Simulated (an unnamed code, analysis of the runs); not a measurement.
# Scatterers in a linear Rh chain, part 4 of 6

Aim: how strongly do single defects scatter electrons in this chain?

unnamed code; DFT PBEsol, plane waves, PAW; relaxation of a chain's period (the session's first sound run).

So far, conductance of the junction (G₀): step 5 (the open system, defect one Rh replaced by Mg) 1.06.

### 7. The open system, defect one atom moved sideways, not relaxed

This step: DFT PBEsol, plane waves, PAW; transmission of a junction in a chain (unnamed code).

System of this step: linear Rh chain, one atom moved sideways, not relaxed. The cell holds 12 atoms: 12 Rh. Its edges and angles: a = 7.500 Å, b = 7.500 Å, c = 26.539 Å, α = 90.0°, β = 90.0°, γ = 90.0°. Regions: held atoms, 8 atoms (8 Rh); free atoms, 4 atoms (4 Rh). Vacuum lies along a and b. The structure's axis is c.

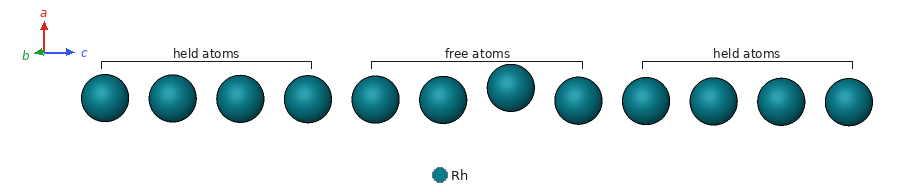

The cell of this step (rhodium blue).

The transmission is computed for this geometry in the same way.

Contents of input.yaml:

```yaml
crystal:
  lattice:
    - [7.5, 0.0, 0.0]
    - [0.0, 7.5, 0.0]
    - [0.0, 0.0, 26.5386145564]
  atoms:
    - { symbol: Rh, position: [0.5, 0.5, 0.0], spin: 0.34 }
    - { symbol: Rh, position: [0.5, 0.5, 0.083333333], spin: 0.34 }
    - { symbol: Rh, position: [0.5, 0.5, 0.166666667], spin: 0.34 }
    - { symbol: Rh, position: [0.5, 0.5, 0.25], spin: 0.34 }
    - { symbol: Rh, position: [0.5, 0.5, 0.333333333], spin: 0.34 }
    - { symbol: Rh, position: [0.5, 0.5, 0.416666667], spin: 0.34 }
    - { symbol: Rh, position: [0.553333333, 0.5, 0.5], spin: 0.34 }
    - { symbol: Rh, position: [0.5, 0.5, 0.583333333], spin: 0.34 }
    - { symbol: Rh, position: [0.5, 0.5, 0.666666667], spin: 0.34 }
    - { symbol: Rh, position: [0.5, 0.5, 0.75], spin: 0.34 }
    - { symbol: Rh, position: [0.5, 0.5, 0.833333333], spin: 0.34 }
    - { symbol: Rh, position: [0.5, 0.5, 0.916666667], spin: 0.34 }
magnetization:
  spin_polarized: true
kpoints:
  mp_grid: { grid: [1, 1, 5] }
scf:
  occupations: { method: fermi_dirac, width: 0.05 }
hamiltonian:
  xc: pbesol
output:
  transmission:
    e_range: [-2, 2]
    de: 0.035
    kmesh: [1, 1]
    reduced_basis: true
    leads: [[11, 0]]
  dos: { projected: true, e_range: [-4, 3] }
  write_potential: true
  write_density: true
  volumetric_format: npy
```

Run with:

```
$ dft run input.yaml --threads 4 --pin off --max-ram 8192MiB --backend cpu --events-out ev --progress --plain --runs-dir out
```

Numbers of over 12 decimals in the logs are rounded to 6 here.

Log:

```text
[...]
Crystal: 12 atoms, lattice volume = 1492.797 Å³
Basis set: ecut = 420 eV, 29241 PW (Γ)
Bands: 125, of which v1, the nominal top of the filled ones, is band 102 counted from 1 (101 counted from 0)
Symmetry: 4 space group operations
[...]
k-points: 3 of 5
[...]
Starting moments: Σ|m| = 4.08 μB on 12 of 12 sites
[...]
SCF iter  14: F=-76020.469633 eV  HF=-76020.469633 eV  |F-HF|=1.78e-9  |Δ(HF+E_count)|=   1.98e-9  Δρ=2.42e-7 (↑1.29e-7 ↓2.42e-7)  dr2=2.25e-9  dr2_m=2.37e-10  M=2.124 μB ∫|m|=2.153 μB  ethr=4.88e-12  ⟨swp⟩=2.0  Hψ=1388  notcnv=0
SCF 1 converged in 14 iterations: F = -76020.469633 eV  dr2 = 2.25e-9
[...]
transmission: 66 of 396 steps passed
transmission: 99 of 396 steps passed
[...]
transmission: 396 of 396 steps passed
[...]
SCF converged after 14 iterations
Magnetization: 2.1245 μB (103.0622 up, 100.9378 down)
Absolute magnetization: 2.1297 μB (∫|ρ↑−ρ↓|, with the PAW one-centre terms)
[...]
Per-site moments (μB) at R_I (Å): [(0.161753, 0.912265), (0.178572, 0.912265), (0.193473, 0.912265), (0.167182, 0.912265), (0.109095, 0.912265), (0.063839, 0.912265), (0.042850, 0.927066), (0.063839, 0.912265), (0.109095, 0.912265), (0.167182, 0.912265), (0.193473, 0.912265), (0.178572, 0.912265)]
Free energy (F): -76020.469633 eV
[...]
Internal energy: -76020.191922 eV  (E = F + TS)
E sigma→0 (E₀):  -76020.330777 eV
Entropy (-TS):   -0.277711 eV (-23.143 meV/atom)
Fermi energy:    -2.360517 eV
[...]
--- Band table (eV; the first three rows and the last of 6) ---
  k-point 0 ↑: bands = [... 98 lower, -2.6067, -2.5926, -2.5626, -2.5365, -2.5059, -2.5057, -1.8991, -1.8336, ... 19 higher]
  k-point 1 ↑: bands = [... 98 lower, -2.5653, -2.5595, -2.5562, -2.5121, -2.5075, -2.2894, -2.0954, -1.9697, ... 19 higher]
  k-point 2 ↑: bands = [... 98 lower, -2.5424, -2.5405, -2.5156, -2.4504, -2.3765, -2.3190, -2.2112, -2.1709, ... 19 higher]
  k-point 2 ↓: bands = [... 98 lower, -2.3990, -2.3615, -2.3510, -2.3436, -2.3193, -2.2338, -2.1342, -2.1156, ... 19 higher]
--- Transmission ---
  basis      : 497 plane waves across, 33 finite elements along
  points     : 1, standing for a mesh of 1 x 1
[...]
filled         : 13.4 meV over the level at which it is neutral
    channels       : 4.000000e0 up, 6.000000e0 down
[...]
junction   : crystal 0 to crystal 0, 0.41 to 24.73 Å
    transmission   : 3.785723e0 up, 4.398295e0 down
[...]
conductance    : 5.5232e14 S/m² at 300 K (5.5216e14 on every other energy)
[...]
resistance     : 1.7445e-4 Ω µm² beyond half of each lead's own
```

It took 1.8 min on 4 threads of Intel Xeon Platinum 8259CL at 2.50GHz (Skylake/Cascade Lake), shared host; peak memory 3.9 GiB; 6.6 min of CPU time.

Numbers from this step:

* energy at zero smearing: -76020.3308 eV
* total moment: 2.124 μB
* absolute moment: 2.130 μB
* transmission at the energy nearest the Fermi level, spin up: 3.786
* transmission at the energy nearest the Fermi level, spin down: 4.398
* channels at the energy nearest the Fermi level, spin down: 6
* step of the lead's Hamiltonian: 6.8 meV
* conductance of the junction: 4.010 G₀

Transmission against energy, zero at the Fermi level:

| energy (eV) | spin up | spin down |
| --- | --- | --- |
| -2.000 | 2.99 | 2.99 |
| -1.790 | 2.99 | 2.99 |
| -1.615 | 2.99 | 2.99 |
| -1.405 | 3.84 | 2.98 |
| -1.195 | 4.86 | 4.80 |
| -0.985 | 5.84 | 5.88 |
| -0.845 | 5.93 | 5.94 |
| -0.810 | 5.93 | 5.94 |
| -0.600 | 5.85 | 5.86 |
| -0.390 | 5.57 | 5.68 |
| -0.215 | 5.70 | 5.34 |
| -0.005 | 3.79 | 4.40 |
| 0.205 | 3.87 | 3.87 |
| 0.310 | 3.88 | 3.88 |
| 0.415 | 3.88 | 3.88 |
| 0.590 | 3.86 | 3.84 |
| 0.800 | 3.81 | 3.73 |
| 1.010 | 3.72 | 3.53 |
| 1.185 | 2.21 | 3.29 |
| 1.395 | 2.05 | 2.14 |
| 1.605 | 0.993 | 0.990 |
| 1.815 | 0.995 | 0.994 |

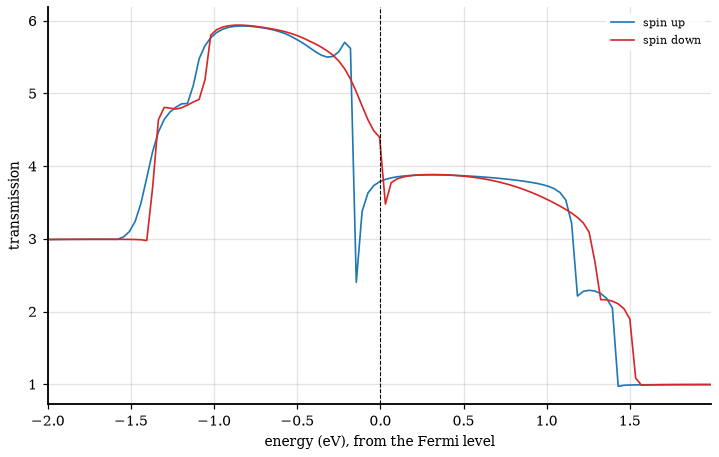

Transmission, plotted against energy.

Open channels of the lead against energy, zero at the Fermi level:

```
energy (eV)  spin up  spin down
     -2.000        3          3
     -1.510        5          3
     -0.985        6          6
     -0.495        6          6
     -0.005        4          6
      0.485        4          4
      1.010        4          4
      1.500        1          3
```

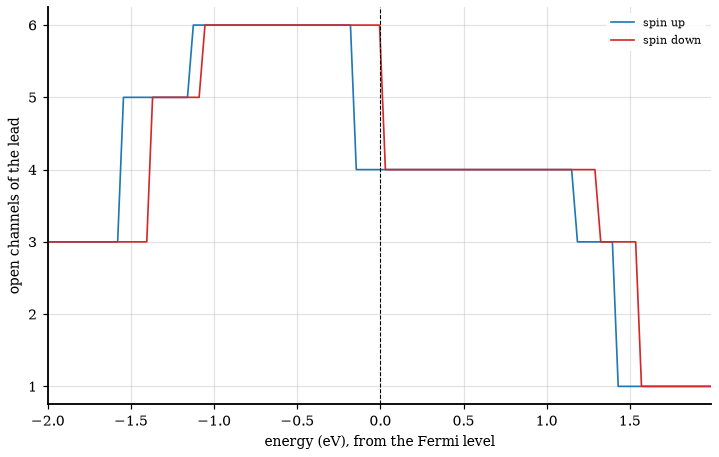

Open channels of the lead against energy.

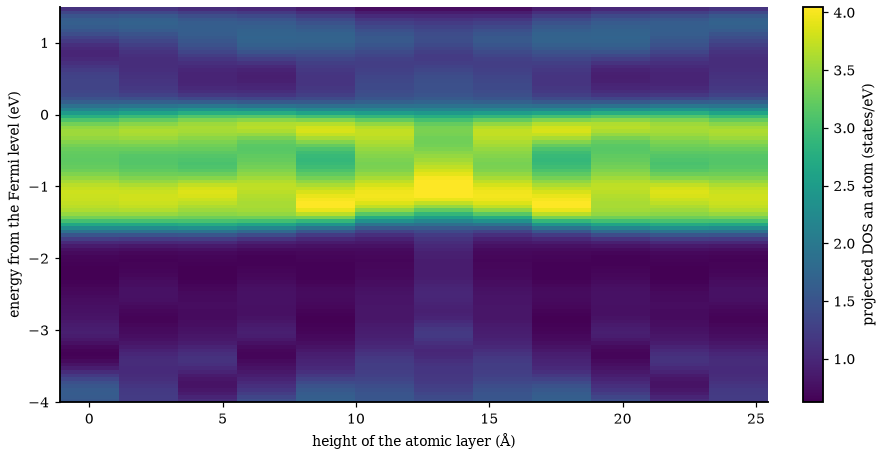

Projected DOS an atom over height of the atomic layer and energy from the Fermi level. Layers: Rh Rh Rh Rh Rh Rh Rh Rh Rh Rh Rh Rh (hydrogen named only where alone); broadened by a Gaussian of 0.15 eV, since few k-points sample the long cell.

Site moment by atom:

| atom | site moment (μB) |
| --- | --- |
| Rh1 | 0.162 |
| Rh2 | 0.179 |
| Rh3 | 0.193 |
| Rh4 | 0.167 |
| Rh5 | 0.109 |
| Rh6 | 0.064 |
| Rh7 | 0.043 |
| Rh8 | 0.064 |
| Rh9 | 0.109 |
| Rh10 | 0.167 |
| Rh11 | 0.193 |
| Rh12 | 0.179 |

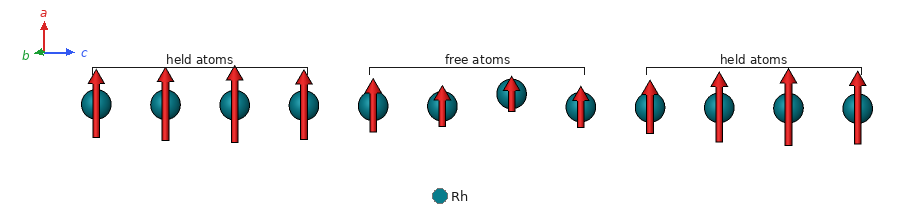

Site moment as arrows, the longest 0.193 μB. Up and down stand for the sign. Arrows give size and sign along the axis of quantisation, drawn up and down the page. Each arrow also spans its atom, so small moments look longer than they are.

The conductance is 4.01 G₀, with 4 spin-up and 6 spin-down channels open in the lead. The lead's Hamiltonian steps by 6.8 meV, which the program lets pass, though it counts in the error estimate.

### 8. Conductance and thermopower from T(E)

This step: Landauer integrals over the computed T(E), interpolated linearly between its energies (analysis of the runs above).

Numbers from this step:

| Quantity | Value |
| --- | --- |
| conductance at 300 K, interpolated from T(E) | 3.952 G₀ |
| thermopower at 300 K | 5.217 μV/K |
| Lorenz number over L0 | 1.005 |
| spin polarisation of the transmission | -5.913 % |

T(E) held rigid; rough near sharp steps of T(E). Table of conductance at 300 K by shift of the leads' level:

```
shift of the leads' level (eV)  conductance at 300 K (G₀)
                         -1.50                       3.10
                         -1.25                       4.76
                         -1.00                       5.74
                         -0.75                       5.92
                         -0.50                       5.76
                         -0.25                       5.45
                          0.00                       3.95
                          0.25                       3.88
                          0.50                       3.86
                          0.75                       3.79
                          1.00                       3.63
                          1.25                       2.64
                          1.50                       1.35
```

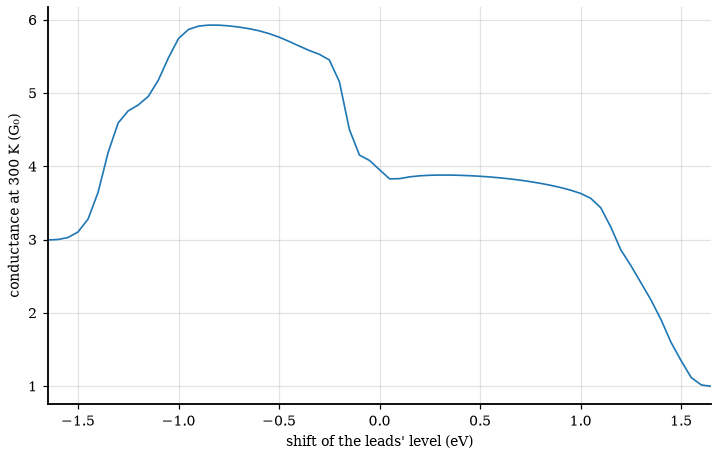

Conductance at 300 K against shift of the leads' level.

T(E) held rigid; rough near sharp steps of T(E). Table of thermopower at 300 K by shift of the leads' level:

```
shift of the leads' level (eV)  thermopower at 300 K (μV/K)
                         -1.50                        -5.91
                         -1.25                        -3.71
                         -1.00                        -4.86
                         -0.75                        0.320
                         -0.50                         1.36
                         -0.25                         4.58
                          0.00                         5.22
                          0.25                       -0.187
                          0.50                        0.328
                          0.75                        0.832
                          1.00                         2.27
                          1.25                         12.2
                          1.50                         26.5
```

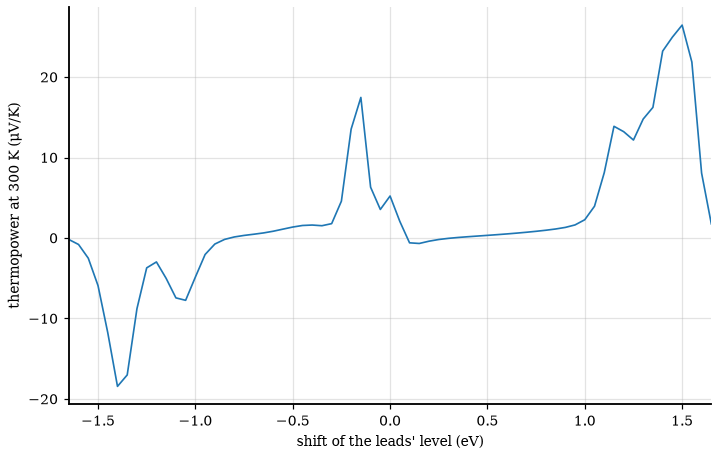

Thermopower at 300 K against shift of the leads' level.

The two levels move by half the bias each and T(E) is held rigid. Table of current from the zero-bias T(E) by bias:

| bias (V) | current from the zero-bias T(E) (μA) |
| --- | --- |
| 0.000 | 0 |
| 0.100 | 30.6 |
| 0.200 | 61.4 |
| 0.300 | 92.9 |
| 0.400 | 127 |
| 0.500 | 162 |
| 0.600 | 199 |
| 0.700 | 235 |
| 0.800 | 272 |
| 0.900 | 309 |
| 1.000 | 346 |
| 1.100 | 383 |
| 1.200 | 421 |
| 1.300 | 459 |
| 1.400 | 496 |
| 1.500 | 534 |
| 1.600 | 571 |
| 1.700 | 609 |
| 1.800 | 646 |
| 1.900 | 683 |
| 2.000 | 720 |

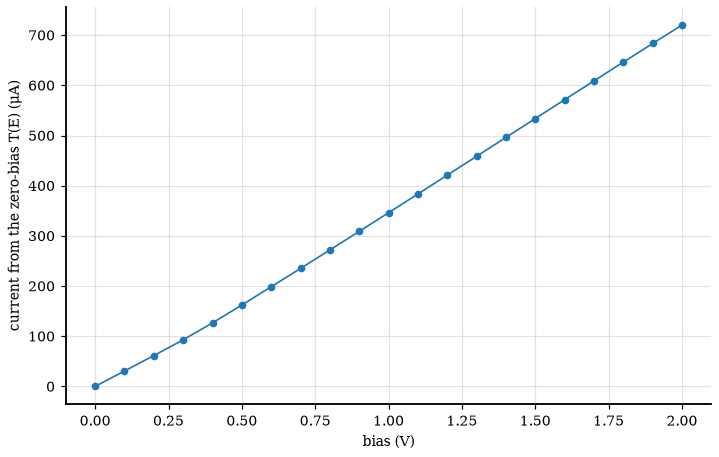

Current from the zero-bias T(E) against bias.

The thermopower is 5.22 μV/K. The Lorenz ratio is 1.01, where the Wiedemann-Franz law gives 1. Moving the level by up to 0.1 eV either way gives -0.60 to 6.3 μV/K.

(Continued in part 5 of 6.)

[Logs are printed without paths, hosts, clocks, repeated set-up lines and the standing remarks that a program may print on its own settings, such as how far it seeks lower states.]

[Hosts, paths, dates, database ids (printed as entryN), source tags and the programs' standing remarks are cut or masked in the printed files.]
